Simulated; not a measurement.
**Al5Ga3N8 (superlattice of 3 GaN and 5 AlN bilayers): relaxing cell and atoms and single point**

Aim: for Al5Ga3N8 (superlattice of 3 GaN and 5 AlN bilayers), 3 runs in a chain (relaxing cell and atoms and single point).

Method: DFT PBE, scalar-relativistic, plane waves, PAW, and further levels as typed in the inputs.

### 1 The system as given

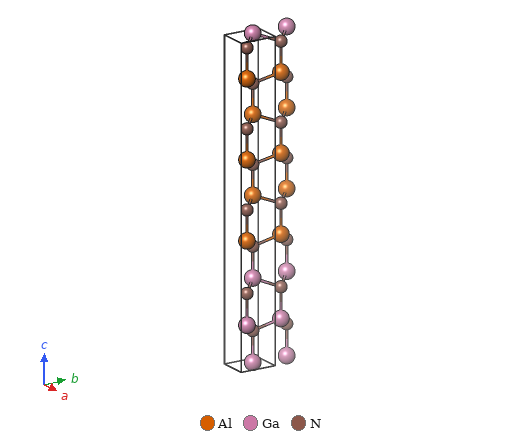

Start, viewed slightly off an axis; aluminium orange, gallium pink, nitrogen brown. 1×2×1 cells are drawn. Atoms on the faces are drawn again on the opposite ones.

Coordinates:

```xyz
16
Lattice="3.1298 0.0000 0.0000 -1.5649 2.7105 0.0000 0.0000 0.0000 20.2200" Properties=species:S:1:pos:R:3 pbc="T T T"
Al    1.5649    0.9035    7.7700
Al    0.0000    1.8070   10.2600
Al    1.5649    0.9035   12.7500
Al    0.0000    1.8070   15.2400
Al    1.5649    0.9035   17.7300
Ga    0.0000    1.8070    0.0000
Ga    1.5649    0.9035    2.5900
Ga    0.0000    1.8070    5.1800
N     0.0000    1.8070    1.9500
N     1.5649    0.9035    4.5400
N     0.0000    1.8070    7.1300
N     1.5649    0.9035    9.6700
N     0.0000    1.8070   12.1600
N     1.5649    0.9035   14.6500
N     0.0000    1.8070   17.1400
N     1.5649    0.9035   19.6300
```

### 2 Relaxing cell and atoms: Al5Ga3N8 (superlattice of 3 GaN and 5 AlN bilayers), no spin

The input, input.yaml:

```yaml
crystal:
  lattice:
    - [3.1298, 0.0, 0.0]
    - [-1.5649, 2.7104863088, 0.0]
    - [0.0, 0.0, 20.22]
  atoms:
    - { symbol: Al, position: [0.6666666667, 0.3333333333, 0.384273] }
    - { symbol: Al, position: [0.3333333333, 0.6666666667, 0.5074184] }
    - { symbol: Al, position: [0.6666666667, 0.3333333333, 0.6305638] }
    - { symbol: Al, position: [0.3333333333, 0.6666666667, 0.7537092] }
    - { symbol: Al, position: [0.6666666667, 0.3333333333, 0.8768546] }
    - { symbol: Ga, position: [0.3333333333, 0.6666666667, 0.0] }
    - { symbol: Ga, position: [0.6666666667, 0.3333333333, 0.128091] }
    - { symbol: Ga, position: [0.3333333333, 0.6666666667, 0.256182] }
    - { symbol: "N", position: [0.3333333333, 0.6666666667, 0.09643917] }
    - { symbol: "N", position: [0.6666666667, 0.3333333333, 0.22453017] }
    - { symbol: "N", position: [0.3333333333, 0.6666666667, 0.35262117] }
    - { symbol: "N", position: [0.6666666667, 0.3333333333, 0.47823937] }
    - { symbol: "N", position: [0.3333333333, 0.6666666667, 0.60138477] }
    - { symbol: "N", position: [0.6666666667, 0.3333333333, 0.72453017] }
    - { symbol: "N", position: [0.3333333333, 0.6666666667, 0.84767557] }
    - { symbol: "N", position: [0.6666666667, 0.3333333333, 0.97082097] }
scf:
  occupations: { method: fixed }
  n_extra_bands: 4
output:
  forces: true
  stress: true
  eigenvalues: true
hamiltonian:
  xc: pbe
  pseudopotentials: { kind: paw, paw: { folder: soft_1 } }
kpoints:
  mp_grid: { grid: [8, 8, 2] }
relax:
  f_tol: 0.005
  max_steps: 60
  cell: { stress_tol: 0.03, fix: [a, b, gamma] }
```

Started as:

```console
$ dft run input.yaml --threads 8 --pin off --max-ram 24576MiB --backend cpu --events-out ev --progress --plain --runs-dir out
```

The program printed:

```text
Warning: RAYON_NUM_THREADS=8 ignored (pool sized by the plan → 8); use --threads N
scf.n_extra_bands = 4 over 47 filled bands (N_el = 94.0): the run solves 51 bands
Engine: dft, aarch64-unknown-linux-gnu
Pseudopotentials: kind: paw
Pseudopotential: Al, paw, valence charge 3, recommended cutoff 420 eV (normal), <dir>
Pseudopotential: Ga, paw, valence charge 13, recommended cutoff 420 eV (normal), <dir>
Pseudopotential: N, paw, valence charge 5, recommended cutoff 420 eV (normal), <dir>
Functional definition: PBE
  parameter kappa = 0.804
  parameter beta = 0.06672455060314922
  exchange = pbe_x(kappa = kappa, mu = beta*pi^2/3)
  correlation = pbe_c(beta = beta)
Crystal: 16 atoms, lattice volume = 171.532 Å³
Basis set: ecut = 420 eV, 3331 PW (Γ), exchange–correlation on 48×48×288 points (8 copies of the dense FFT grid, shifted against one another)
Bands: 51, of which v1, the nominal top of the filled ones, is band 47 counted from 1 (46 counted from 0)
Symmetry: 6 space group operations
Space group: P3m1 (ITA 156), of the structure as read, at distance tolerance 5.6e-5 Å
k-points: 20 of 128 (time reversal used)
Non-local potential: Al, projectors of the file, l = 0: 2, l = 1: 2, l = 2: 1
Non-local potential: Ga, projectors of the file, l = 0: 2, l = 1: 2, l = 2: 3, l = 3: 1
Non-local potential: N, projectors of the file, l = 0: 2, l = 1: 2, l = 2: 1
PAW form: soft (Blöchl's): semilocal exchange-correlation on the pseudo side does not see the compensation charge
PAW one-centre angular grid: Al, 110 points (default); XC on 64 Gauss nodes
PAW one-centre angular grid: Ga, 590 points (default); XC on 64 Gauss nodes
PAW one-centre angular grid: N, 110 points (default); XC on 64 Gauss nodes
Initial density: superposition of atomic densities (chi_scale 0.1, normalization cell, long waves of neutral atoms (reshape's long-wave potential 5.18 eV rms, cloud 1.93 Å wide))
Initial wavefunctions: pseudopotential atomic-orbital guess
Functional: x = pbe(κ = 0.804, μ = 0.2195149727645171), c = pbe(β = 0.06672455060314922)
SCF iter   1: F=—  HF=-17133.893981 eV  |F-HF|=—  |Δ(HF+E_count)|=         —  Δρ=1.32e-1  dr2=3.08e1  ethr=3.10e-3  ⟨swp⟩=4.7  Hψ=3588  notcnv=0  defer=24
preconditioner: auto → Resta (q_TF=auto, 2.468 Å⁻¹)  ε∞=4.7  [insulator: Δε(μ)=3.444 eV  Ē_g=14.207 eV  n_scr=44 (ndim 8)  ℏωp=27.5 eV  f_vac=0.000  ε∞_Penn≈4.7]
SCF iter   2: F=—  HF=-17125.365620 eV  |F-HF|=—  |Δ(HF+E_count)|=    8.53e0  Δρ=4.80e-2  dr2=2.49e0  ethr=3.10e-3  ⟨swp⟩=3.1  Hψ=2341  notcnv=0  defer=25
SCF iter   3: F=—  HF=-17124.829777 eV  |F-HF|=—  |Δ(HF+E_count)|=   5.36e-1  Δρ=2.22e-2  dr2=5.73e-1  ethr=2.65e-3  ⟨swp⟩=1.5  Hψ=1085  notcnv=0  defer=27
SCF iter   4: F=—  HF=-17124.765223 eV  |F-HF|=—  |Δ(HF+E_count)|=   6.46e-2  Δρ=3.14e-3  dr2=1.17e-2  ethr=6.09e-4  ⟨swp⟩=3.0  Hψ=2038  notcnv=0  defer=37
SCF iter   5: F=—  HF=-17124.775567 eV  |F-HF|=—  |Δ(HF+E_count)|=   1.03e-2  Δρ=1.34e-3  dr2=2.53e-3  ethr=1.24e-5  ⟨swp⟩=2.9  Hψ=2024  notcnv=0  defer=40
SCF iter   6: F=—  HF=-17124.775297 eV  |F-HF|=—  |Δ(HF+E_count)|=   2.70e-4  Δρ=4.16e-4  dr2=2.43e-4  ethr=2.69e-6  ⟨swp⟩=2.3  Hψ=2041  notcnv=0  defer=40
SCF iter   7: F=—  HF=-17124.775329 eV  |F-HF|=—  |Δ(HF+E_count)|=   3.21e-5  Δρ=1.31e-4  dr2=2.89e-5  ethr=2.59e-7  ⟨swp⟩=2.0  Hψ=2032  notcnv=0  defer=36
SCF iter   8: F=—  HF=-17124.775502 eV  |F-HF|=—  |Δ(HF+E_count)|=   1.73e-4  Δρ=1.02e-4  dr2=1.48e-5  ethr=3.08e-8  ⟨swp⟩=2.0  Hψ=1972  notcnv=0  defer=18
SCF iter   9: F=—  HF=-17124.775501 eV  |F-HF|=—  |Δ(HF+E_count)|=   1.25e-6  Δρ=1.68e-5  dr2=4.01e-7  ethr=1.57e-8  ⟨swp⟩=2.0  Hψ=1960  notcnv=0  defer=19
SCF iter  10: F=—  HF=-17124.775501 eV  |F-HF|=—  |Δ(HF+E_count)|=   3.90e-7  Δρ=8.68e-6  dr2=1.21e-7  ethr=1.06e-10  ⟨swp⟩=9.1  Hψ=5079  notcnv=0
SCF iter  11: F=-17124.775501 eV  HF=-17124.775501 eV  |F-HF|=6.38e-9  |Δ(HF+E_count)|=   5.60e-9  Δρ=2.41e-6  dr2=6.91e-9  ethr=1.06e-10  ⟨swp⟩=4.0  Hψ=3729  notcnv=0
SCF 1 converged in 11 iterations: F = -17124.775501 eV  dr2 = 6.91e-9
relax step   1: F+E_penalty+E_count = -17124.77550097 eV  Δ(F+E_penalty+E_count) = +0.000e0 eV  max|allowed force component| = 1.049e0 eV/Å  Δτ_max = 0.0000 Å  P = +6.282 GPa  Ω = 171.532 Å³  fix = [a, b, gamma]  reactions: a +6.525, b +6.525 GPa  (11 SCF iters, dr2 threshold 1.00e-7 eV, accepted)
[... from here on, the SCF cycles and remarks between the steps are left out ...]
relax step   2: F+E_penalty+E_count = -17124.89190819 eV  Δ(F+E_penalty+E_count) = -1.164e-1 eV  max|allowed force component| = 3.244e-1 eV/Å  Δτ_max = 0.0585 Å  P = +3.989 GPa  Ω = 173.358 Å³  energy of the carried Pulay correction = -3.176e-3 eV  fix = [a, b, gamma]  reactions: a +5.121, b +5.121 GPa  (7 SCF iters, dr2 threshold 1.60e-6 eV, accepted)
relax step   3: F+E_penalty+E_count = -17124.89961735 eV  Δ(F+E_penalty+E_count) = -7.709e-3 eV  max|allowed force component| = 2.756e-2 eV/Å  Δτ_max = 0.0160 Å  P = +3.087 GPa  Ω = 174.132 Å³  energy of the carried Pulay correction = -4.512e-3 eV  fix = [a, b, gamma]  reactions: a +4.615, b +4.615 GPa  (6 SCF iters, dr2 threshold 1.60e-6 eV, accepted)
relax step   4: F+E_penalty+E_count = -17124.89965150 eV  Δ(F+E_penalty+E_count) = -3.416e-5 eV  max|allowed force component| = 6.475e-3 eV/Å  Δτ_max = 0.0011 Å  P = +3.084 GPa  Ω = 174.136 Å³  energy of the carried Pulay correction = -4.520e-3 eV  fix = [a, b, gamma]  reactions: a +4.622, b +4.622 GPa  (5 SCF iters, dr2 threshold 4.75e-8 eV, accepted)
relax step   5: F+E_penalty+E_count = -17124.89966418 eV  Δ(F+E_penalty+E_count) = -1.268e-5 eV  max|allowed force component| = 2.210e-3 eV/Å  Δτ_max = 0.0003 Å  P = +3.090 GPa  Ω = 174.132 Å³  energy of the carried Pulay correction = -4.512e-3 eV  fix = [a, b, gamma]  reactions: a +4.631, b +4.631 GPa  (6 SCF iters, dr2 threshold 2.62e-9 eV, accepted)
relax step   6: F+E_penalty+E_count = -17124.90478589 eV  Δ(F+E_penalty+E_count) = -5.122e-3 eV  max|allowed force component| = 2.540e-3 eV/Å  Δτ_max = 0.0000 Å  P = +3.143 GPa  Ω = 174.132 Å³  fix = [a, b, gamma]  reactions: a +4.661, b +4.661 GPa  stress off target by 1.05e-1 GPa on what of the cell is left free  SCF on the basis re-selected at this cell (its energy is not comparable with the rows above)  (6 SCF iters)
relax step   7: F+E_penalty+E_count = -17124.90471428 eV  Δ(F+E_penalty+E_count) = +7.161e-5 eV  max|allowed force component| = 2.968e-3 eV/Å  Δτ_max = 0.0003 Å  P = +3.087 GPa  Ω = 174.181 Å³  energy of the carried Pulay correction = -8.526e-5 eV  fix = [a, b, gamma]  reactions: a +4.636, b +4.636 GPa  (4 SCF iters, dr2 threshold 2.77e-8 eV, accepted)
relax step   8: F+E_penalty+E_count = -17124.90485783 eV  Δ(F+E_penalty+E_count) = -1.436e-4 eV  max|allowed force component| = 2.937e-3 eV/Å  Δτ_max = 0.0000 Å  P = +3.088 GPa  Ω = 174.181 Å³  fix = [a, b, gamma]  reactions: a +4.637, b +4.637 GPa  stress off target by 1.02e-2 GPa on what of the cell is left free  SCF on the basis re-selected at this cell (its energy is not comparable with the rows above)  (5 SCF iters)
basis re-selected at this cell: Δ(F+E_penalty+E_count) = -1.436e-4 eV, ΔP = +0.000 GPa vs the last step (what re-selecting the basis moved, of the pressure what is left beyond the Pulay correction that the steps carried, after the strain that the cell walked since its last selection, with what the two solves' SCF thresholds leave and, on support functions, any second-order correction that the steps lacked; it is no measure of the basis error at this ecutwfc). This SCF's stress stands 1.02e-2 GPa from its target on what of the cell is left free (relax.cell.stress_tol is 3.00e-2 GPa) and its largest allowed force component is 2.94e-3 eV/Å (relax.f_tol is 5.00e-3 eV/Å): within both
SCF converged after 5 iterations
Free energy (F): -17124.904858 eV
Harris-Foulkes:  -17124.904858 eV  (|F-HF|=1.09e-11)
Internal energy: -17124.904858 eV  (E = F + TS)
E sigma→0 (E₀):  -17124.904858 eV
Fermi energy:    8.465169 eV
--- Per-component energies (eV) ---
  E_band       = 22.251748
  E_kinetic    = 1503.907425
  E_local      = -17242.286678  (includes V_loc(G=0)·N_el)
  E_nonlocal   = 58.203399
  E_hartree    = 9029.125600
  E_xc         = -861.802596
  E_vxc        = -927.271238  (∫ρ·V_xc dr)
  E_paw        = -9362.829437  (= ΣΔE_a)
  E_vpaw       = -1428.559261  (= ΣTr[D̂ρ^β])
  E_aug_tail   = 0.006465  (compensation charges beyond the density's cutoff)
  E_ewald      = -249.229037
  E_smearing   = -0.000000  (= −TS)
  E_closure    = -0.000000  (closes the sum)
  Σ components = -17124.904858   (vs F -17124.904858, Δ=0.00e0)
--- Forces (eV/Å), atoms counted from 1 ---
  atom   1  Al     0.00000000     0.00000000    -0.00178767
  atom   2  Al    -0.00000000    -0.00000000    -0.00047082
  atom   3  Al     0.00000000     0.00000000     0.00024713
  atom   4  Al     0.00000000    -0.00000000     0.00183455
  atom   5  Al     0.00000000     0.00000000     0.00052511
  atom   6  Ga     0.00000000     0.00000000     0.00205315
  atom   7  Ga    -0.00000000    -0.00000000     0.00039620
  atom   8  Ga     0.00000000     0.00000000    -0.00215207
  atom   9  N      0.00000000    -0.00000000    -0.00153085
  atom  10  N      0.00000000     0.00000000     0.00151906
  atom  11  N      0.00000000    -0.00000000     0.00253633
  atom  12  N      0.00000000     0.00000000     0.00130375
  atom  13  N      0.00000000    -0.00000000    -0.00048962
  atom  14  N     -0.00000000    -0.00000000    -0.00037740
  atom  15  N      0.00000000    -0.00000000    -0.00293745
  atom  16  N      0.00000000     0.00000000    -0.00067918
  max |Σ_I F_I| component: 9.78e-6 eV/Å
--- Stress (GPa, compression-positive) ---
        4.636572       0.000000       0.000000
        0.000000       4.636572       0.000000
        0.000000       0.000000      -0.010177
  P = ⅓ Tr σ = 3.0877 GPa (30.877 kbar)
--- Band table (eV; the first three rows and the last of 20) ---
  k-point 0: bands = ["-7.5421", "-7.2090", "-7.1304", "-6.8168", "-6.7219", "-6.3318", "-5.8427", "-5.3527", "-5.1392", "-5.1392", "-4.9936", "-4.9936", "-4.9388", "-4.8612", "-4.8612", "-4.8542", "-4.8542", "-4.7051", "-4.7051", "-4.5742", "-4.5742", "-4.5176", "-3.8875", "1.5101", "2.5067", "2.6287", "4.3344", "4.5985", "6.5196", "6.7435", "6.9487", "6.9487", "7.1284", "7.1284", "7.2821", "7.2821", "7.4449", "7.4449", "7.6200", "7.6200", "7.7958", "7.7958", "7.9978", "8.1346", "8.1346", "8.4652", "8.4652", "10.9972", "12.2930", "12.4378", "13.2300"]
[... 3 lines left out ...]
--- Relaxed structure (6 steps of the walk, 6 accepted, 2 SCFs on fresh bases) ---
  F+E_penalty+E_count = -17124.90485783 eV   max|allowed force component| = 2.937e-3 eV/Å   (the final SCF, on the basis selected at the relaxed cell)
  cell:  # Å, volume = 174.1814 Å³
    - [3.129800000020475, -1.1805252373113126e-98, 1.789015167973454e-18]
    - [-1.5649000000102375, 2.710486308782268, -8.945075839867258e-19]
    - [1.1557890822476385e-17, 7.956928264856436e-33, 20.53231267680776]
  atoms:
    - { symbol: Al, position: [0.6666666666666665, 0.33333333333333326, 0.3850836723152213] }
    - { symbol: Al, position: [0.33333333333333326, 0.6666666666666665, 0.507525217267857] }
    - { symbol: Al, position: [0.6666666666666665, 0.33333333333333326, 0.629894928341357] }
    - { symbol: Al, position: [0.33333333333333326, 0.6666666666666665, 0.7522697513698395] }
    - { symbol: Al, position: [0.6666666666666665, 0.33333333333333326, 0.8745366291795837] }
    - { symbol: Ga, position: [0.33333333333333326, 0.6666666666666665, 0.0009255688596046946] }
    - { symbol: Ga, position: [0.6666666666666665, 0.33333333333333326, 0.13011095833159406] }
    - { symbol: Ga, position: [0.33333333333333326, 0.6666666666666665, 0.25950911636770063] }
    - { symbol: N, position: [0.33333333333333326, 0.6666666666666665, 0.09712992414126938] }
    - { symbol: N, position: [0.6666666666666665, 0.33333333333333326, 0.22635425879927346] }
    - { symbol: N, position: [0.33333333333333326, 0.6666666666666665, 0.35612009070184175] }
    - { symbol: N, position: [0.6666666666666665, 0.33333333333333326, 0.47805004797567346] }
    - { symbol: N, position: [0.33333333333333326, 0.6666666666666665, 0.6004310223327015] }
    - { symbol: N, position: [0.6666666666666665, 0.33333333333333326, 0.7227977865783842] }
    - { symbol: N, position: [0.33333333333333326, 0.6666666666666665, 0.8451822736360911] }
    - { symbol: N, position: [0.6666666666666665, 0.33333333333333326, 0.9674121138020082] }
```

Run time: 39 s. Hardware: 8 threads of Arm Neoverse N1, shared host; peak memory 0.79 GiB.

Relaxation path:

| step | energy from step 1 (eV/cell) | largest force component (eV/Å) | pressure (GPa) | volume (Å³) |
| --- | --- | --- | --- | --- |
| 1 | 0.0000 | 1.0486 | 6.28 | 171.53 |
| 2 | -0.1164 | 0.3244 | 3.99 | 173.36 |
| 3 | -0.1241 | 0.0276 | 3.09 | 174.13 |
| 4 | -0.1242 | 0.0065 | 3.08 | 174.14 |
| 5 | -0.1242 | 0.0022 | 3.09 | 174.13 |
| 6 | -0.1293 | 0.0025 | 3.14 | 174.13 |
| 7 | -0.1292 | 0.0030 | 3.09 | 174.18 |
| 8 | -0.1294 | 0.0029 | 3.09 | 174.18 |

Step 1 is the start. Steps 6, 8 each repeat the geometry before them on a plane-wave basis chosen anew, so the energy can jump there without any move.

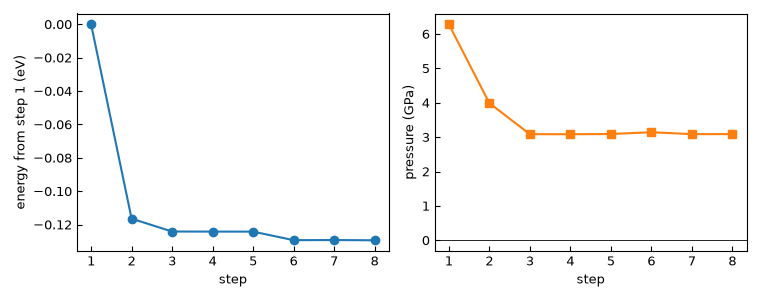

Energy and pressure along the relaxation.

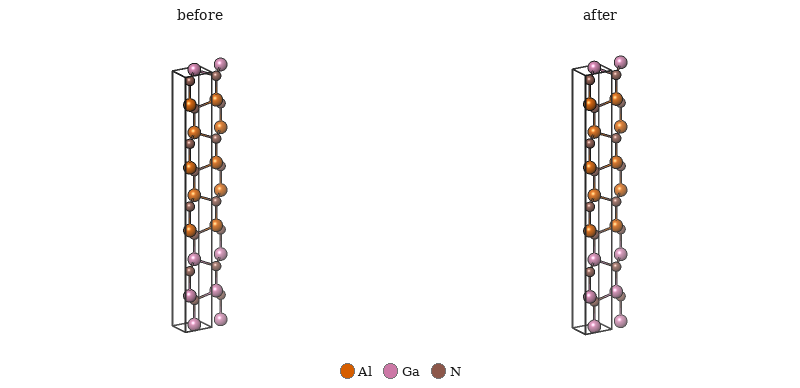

The structure before (left) and after (right) the relaxation, drawn at the same scale.

|  | before | after | change |
| --- | --- | --- | --- |
| a (Å) | 3.130 | 3.130 | 0.0 % |
| b (Å) | 3.130 | 3.130 | 0.0 % |
| c (Å) | 20.220 | 20.532 | +1.5 % |
| volume (Å³/atom) | 10.72 | 10.89 | +1.5 % |
| shortest distance (Å) | 1.900 | 1.902 | +0.1 % |
| space group (0.01 Å) | P3m1 | P3m1 | same |

Forces and stress were held to the start's 6 operations: a distortion of lower symmetry was not tested.

[end of part 1 of 2]
